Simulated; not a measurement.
# doublet [AlH3]−: levels of theory compared

Wanted: a comparison of 6 runs (UBHLYP/3-21G, UCAM-B3LYP/3-21G, UBLYP/6-31G*, UCCSDT/3-21G, UCCSDTQ/3-21G, UCCSDTQ/6-31G*) of doublet [AlH3]−. 

Program for the calculation: unnamed code.

74 further runs of the same task are left out: 3 that didn't finish, 71 set aside as unsound or not needed.

### 1 The molecule

The species is [AlH3]− (4 atoms), meant as a doublet with charge -1. As SMILES of the parent species, `[AlH3]`. The shape is that of a PBE0-D4/def2-TZVP optimisation. That shape belongs to the parent species and isn't relaxed for this state.

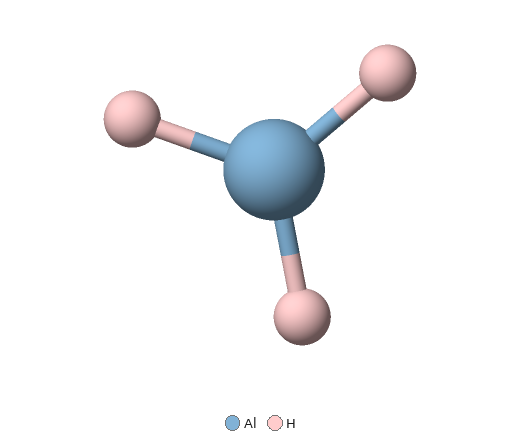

Viewed from a chosen angle; aluminium light blue, hydrogen pink.

### 2 The energy at UBHLYP/3-21G (run 1)

Input file in.yaml:

```yaml
basis:
  gaussian: {orbitals: 3-21G.json}
crystal:
  periodic: [false, false, false]
  atoms:
    - symbol: Al
      position_ang: [0.013700, -0.014800, -0.005100]
    - symbol: H
      position_ang: [0.633200, 0.670900, 1.283600]
    - symbol: H
      position_ang: [-1.340800, -0.832000, 0.105100]
    - symbol: H
      position_ang: [0.749400, 0.115700, -1.403900]
total_charge: -1
magnetization: {spin_polarized: true, initial_magnetization: 1}
hamiltonian: {xc: {name: BHLYP}}
accuracy: high
```

The basis set 3-21G is read from a file made from the Basis Set Exchange's data (not shown).

On the command line:

```console
$ dft run in.yaml --threads 1 --pin off --max-ram 2610MiB --events-out events.jsonl --progress --plain --runs-dir runs
```

The log of the run:

```text
Warning: RAYON_NUM_THREADS=1 ignored (pool sized by the plan → 1); use --threads N
Functional definition: BHLYP
  name "BHLYP"
  parameter a = 0.5
  exchange = (1 - a)*b88_x + a*exact_x
  correlation = lyp_c
374 factors; integrals over basis functions are off by at most 2.6e-9 eV
mean field evaluation 1: about -6607.5833 eV, gradient 3.9e0 eV
mean field evaluation 2: about -6607.7558 eV, gradient 1.1e0 eV
mean field evaluation 4: about -6607.7704 eV, gradient 3.7e-1 eV
mean field evaluation 8: about -6607.7738 eV, gradient 2.6e-3 eV
mean field evaluation 16: about -6607.7738 eV, gradient 1.9e-7 eV
mean field -6607.77375755 eV, -242.8312066800 hartree, gradient 6.1e-8 eV, S^2 0.753759; 0 other end points of the search recorded, 0 dependent functions left out
reference -6607.77378020 eV, -242.8312075126 hartree; 9, 8 occupied and 10, 11 virtual orbitals, 374 factors
Total energy: -6607.77378020 eV, -242.8312075126 hartree
```

Run time: 1 s. Hardware: 1 thread of Arm Neoverse V2, shared host; peak memory 0.11 GiB.

### 3 A single-point energy at UCAM-B3LYP/3-21G (run 2)

Input file job.yaml:

```yaml
crystal:
  periodic: [false, false, false]
  atoms:
    - {symbol: Al, position_ang: [0.013700, -0.014800, -0.005100]}
    - {symbol: H, position_ang: [0.633200, 0.670900, 1.283600]}
    - {symbol: H, position_ang: [-1.340800, -0.832000, 0.105100]}
    - {symbol: H, position_ang: [0.749400, 0.115700, -1.403900]}
basis:
  gaussian:
    orbitals: 3-21G.json
total_charge: -1
magnetization:
  spin_polarized: true
  initial_magnetization: 1
hamiltonian:
  xc: {name: CAM-B3LYP}
accuracy: high
```

The basis set 3-21G is read from a file made from the Basis Set Exchange's data (not shown).

On the command line:

```console
$ dft run job.yaml --threads 1 --pin off --max-ram 2610MiB --events-out events.jsonl --progress --plain --runs-dir runs
```

The log of the run:

```text
Warning: RAYON_NUM_THREADS=1 ignored (pool sized by the plan → 1); use --threads N
Functional definition: CAM-B3LYP
  name "CAM-B3LYP"
  parameter alpha = 0.19
  parameter beta = 0.46
  parameter omega = 0.33/bohr
  parameter ac = 0.81
  exchange = (1 - alpha - beta)*b88_x + beta*b88_x_sr(omega) + alpha*exact_x + beta*exact_x_lr(omega)
  correlation = (1 - ac)*vwn5_c + ac*lyp_c
374 factors; integrals over basis functions are off by at most 2.6e-9 eV
176 factors; integrals over basis functions are off by at most 2.4e-9 eV
mean field evaluation 1: about -6607.5110 eV, gradient 4.1e0 eV
mean field evaluation 2: about -6607.7096 eV, gradient 1.3e0 eV
mean field evaluation 4: about -6607.7248 eV, gradient 3.5e-1 eV
mean field evaluation 8: about -6607.7278 eV, gradient 3.1e-3 eV
mean field evaluation 16: about -6607.7278 eV, gradient 3.5e-7 eV
mean field -6607.72779597 eV, -242.8295176232 hartree, gradient 2.1e-8 eV, S^2 0.753350; 0 other end points of the search recorded, 0 dependent functions left out
reference -6607.72781206 eV, -242.8295182144 hartree; 9, 8 occupied and 10, 11 virtual orbitals, 374 factors
Total energy: -6607.72781206 eV, -242.8295182144 hartree
```

Run time: 1.3 s. Hardware: 1 thread of Arm Neoverse V2, shared host; peak memory 0.11 GiB.

Run 3 isn't shown in full; the table further down has it.

### 4 The energy at UCCSDT/3-21G (run 4)

job.yaml, as its differences from that of step 3:

```diff
@@ -14,4 +14,7 @@
   initial_magnetization: 1
-hamiltonian:
-  xc: {name: CAM-B3LYP}
+correlation:
+  method: ccsdt
+  frozen_orbitals: {Al: 5, H: 0}
 accuracy: high
+scf:
+  omitted_lower_state_checks: [cluster_reference, increment]
```

The basis set 3-21G is read from a file made from the Basis Set Exchange's data (not shown).

On the command line:

```console
$ dft run job.yaml --threads 1 --pin off --max-ram 2610MiB --events-out events.jsonl --progress --plain --runs-dir runs
```

The log of the run:

```text
Warning: RAYON_NUM_THREADS=1 ignored (pool sized by the plan → 1); use --threads N
Functional definition: HF
  name "HF"
  exchange = exact_x
  correlation = 0
these checks for a lower state are left out or cut short: cluster_reference, increment
374 factors; integrals over basis functions are off by at most 2.6e-9 eV
mean field evaluation 1: about -6591.8097 eV, gradient 5.9e0 eV
mean field evaluation 2: about -6591.8116 eV, gradient 5.9e0 eV
mean field evaluation 4: about -6592.3032 eV, gradient 7.0e-1 eV
mean field evaluation 8: about -6592.3193 eV, gradient 2.3e-4 eV
mean field -6592.31928754 eV, -242.2632653827 hartree, gradient 5.7e-8 eV, S^2 0.765988; 0 other end points of the search recorded, 0 dependent functions left out
5 core orbitals not correlated: weight in the atoms' cores, before any rotation towards them, 1.000 or more for the frozen orbitals, at most 0.000 for the correlated occupied ones
reference -6592.31928754 eV, -242.2632653827 hartree; 4, 3 occupied and 10, 11 virtual orbitals, 374 factors
second order -1.19975422 eV of doubles, -0.00000000 eV of singles
cycle   1  -1.52673712 eV  change   -3.3e-1 eV  update   5.3e-2
cycle   2  -1.72937086 eV  change   -2.0e-1 eV  update   2.6e-2
cycle   3  -1.74270096 eV  change   -1.3e-2 eV  update   7.1e-3
cycle   4  -1.74427166 eV  change   -1.6e-3 eV  update   2.2e-3
cycle   5  -1.74384200 eV  change    4.3e-4 eV  update   8.4e-4
cycle   6  -1.74398511 eV  change   -1.4e-4 eV  update   2.9e-4
cycle   7  -1.74411422 eV  change   -1.3e-4 eV  update   7.3e-5
cycle   8  -1.74408856 eV  change    2.6e-5 eV  update   2.7e-5
cycle   9  -1.74408177 eV  change    6.8e-6 eV  update   9.4e-6
cycle  10  -1.74408482 eV  change   -3.0e-6 eV  update   2.5e-6
cycle  11  -1.74408559 eV  change   -7.6e-7 eV  update   8.6e-7
cycle  12  -1.74408525 eV  change    3.4e-7 eV  update   2.6e-7
cycle  13  -1.74408514 eV  change    1.2e-7 eV  update   8.0e-8
cycle  14  -1.74408517 eV  change   -3.5e-8 eV  update   3.2e-8
cycle  15  -1.74408519 eV  change   -1.6e-8 eV  update   1.6e-8
cycle  16  -1.74408495 eV  change    2.4e-7 eV  update   5.5e-8
cycle  17  -1.74408483 eV  change    1.2e-7 eV  update   2.5e-8
cycle  18  -1.74408480 eV  change    2.9e-8 eV  update   9.4e-9
cycle  19  -1.74408481 eV  change   -1.2e-9 eV  update   2.8e-9
cycle  20  -1.74408481 eV  change   -1.7e-9 eV  update  8.8e-10
cycle  21  -1.74408481 eV  change  -5.2e-10 eV  update  3.7e-10
Total energy: -6594.06337235 eV, -242.3273593172 hartree
Checks for a lower state left out: cluster_reference, increment
```

It took 0.42 s on 1 thread of Arm Neoverse V2, shared host.

Run 5 isn't shown in full; the table further down has it.

### 5 A single-point energy at UCCSDTQ/6-31G(d) (spherical functions) (run 6)

Input file job.yaml:

```yaml
crystal:
  periodic: [false, false, false]
  atoms:
    - {symbol: Al, position_ang: [0.013700, -0.014800, -0.005100]}
    - {symbol: H, position_ang: [0.633200, 0.670900, 1.283600]}
    - {symbol: H, position_ang: [-1.340800, -0.832000, 0.105100]}
    - {symbol: H, position_ang: [0.749400, 0.115700, -1.403900]}
basis:
  gaussian: {orbitals: 6-31G_st_-spherical.json}
total_charge: -1
magnetization: {spin_polarized: true, initial_magnetization: 1}
correlation: {method: ccsdtq, frozen_orbitals: {Al: 5, H: 0}}
accuracy: high
scf: {omitted_lower_state_checks: [cluster_reference, increment]}
```

The basis set 6-31G* is read from a file made from the Basis Set Exchange's data (not shown).

On the command line:

```console
$ dft run job.yaml --threads 1 --pin off --max-ram 2610MiB --events-out events.jsonl --progress --plain --runs-dir runs
```

The log of the run:

```text
Warning: RAYON_NUM_THREADS=1 ignored (pool sized by the plan → 1); use --threads N
Functional definition: HF
  name "HF"
  exchange = exact_x
  correlation = 0
these checks for a lower state are left out or cut short: cluster_reference, increment
453 factors; integrals over basis functions are off by at most 3.6e-9 eV
mean field evaluation 1: about -6627.8074 eV, gradient 6.8e0 eV
mean field evaluation 2: about -6627.8379 eV, gradient 6.9e0 eV
mean field evaluation 4: about -6628.4684 eV, gradient 6.5e-1 eV
mean field evaluation 8: about -6628.4816 eV, gradient 3.0e-4 eV
mean field -6628.48158396 eV, -243.5922052644 hartree, gradient 5.9e-8 eV, S^2 0.763930; 0 other end points of the search recorded, 0 dependent functions left out
5 core orbitals not correlated: weight in the atoms' cores, before any rotation towards them, 1.000 or more for the frozen orbitals, at most 0.000 for the correlated occupied ones
reference -6628.48158396 eV, -243.5922052644 hartree; 4, 3 occupied and 15, 16 virtual orbitals, 453 factors
second order -1.61871712 eV of doubles, -0.00000000 eV of singles
cycle   1  -2.00688041 eV  change   -3.9e-1 eV  update   5.8e-2
cycle   2  -2.24006601 eV  change   -2.3e-1 eV  update   2.7e-2
cycle   3  -2.25299305 eV  change   -1.3e-2 eV  update   7.6e-3
cycle   4  -2.25664380 eV  change   -3.7e-3 eV  update   2.5e-3
cycle   5  -2.25659668 eV  change    4.7e-5 eV  update   1.1e-3
cycle   6  -2.25645556 eV  change    1.4e-4 eV  update   3.2e-4
cycle   7  -2.25660405 eV  change   -1.5e-4 eV  update   1.3e-4
cycle   8  -2.25664013 eV  change   -3.6e-5 eV  update   4.5e-5
cycle   9  -2.25660337 eV  change    3.7e-5 eV  update   1.4e-5
cycle  10  -2.25660871 eV  change   -5.3e-6 eV  update   5.8e-6
cycle  11  -2.25660980 eV  change   -1.1e-6 eV  update   2.1e-6
cycle  12  -2.25661065 eV  change   -8.5e-7 eV  update   7.3e-7
cycle  13  -2.25660999 eV  change    6.6e-7 eV  update   2.7e-7
cycle  14  -2.25660993 eV  change    5.9e-8 eV  update   1.0e-7
cycle  15  -2.25660995 eV  change   -1.6e-8 eV  update   4.4e-8
cycle  16  -2.25660997 eV  change   -2.5e-8 eV  update   1.6e-8
cycle  17  -2.25660998 eV  change   -3.9e-9 eV  update   1.2e-8
cycle  18  -2.25660998 eV  change   7.9e-10 eV  update   4.7e-9
cycle  19  -2.25660998 eV  change   2.4e-10 eV  update   1.5e-9
cycle  20  -2.25660998 eV  change   1.4e-10 eV  update  5.0e-10
Total energy: -6630.73819394 eV, -243.6751341515 hartree
Checks for a lower state left out: cluster_reference, increment
```

Run time: 19 s. Hardware: 1 thread of Arm Neoverse V2, shared host; peak memory 0.16 GiB.

### 6 All runs side by side

```
run                                 level  frozen core orbitals  energy (Eh)   ⟨S²⟩  wall time
  1                          UBHLYP/3-21G                     –  -242.831208  0.754        1 s
  2                      UCAM-B3LYP/3-21G                     –  -242.829518  0.753      1.3 s
  3    UBLYP/6-31G* (spherical functions)                     –  -244.161816  0.752      1.2 s
  4                          UCCSDT/3-21G                     5  -242.327359  0.766     0.42 s
  5                         UCCSDTQ/3-21G                     5  -242.327391  0.766        6 s
  6  UCCSDTQ/6-31G* (spherical functions)                     5  -243.675134  0.764       19 s
```

### 7 What came out

| quantity | value |
| --- | --- |
| run 6: total energy | -243.67513 Eh |
| run 6: correlation energy (5 core orbitals frozen) | -82.9 mEh |
| run 6: ⟨S²⟩ of the reference determinant | 0.764 |
| run 6: T1 diagnostic | 0.016 |

In words: Totals of different functionals can't be ranked against each other. All runs together took 29 s, the longest 19 s.
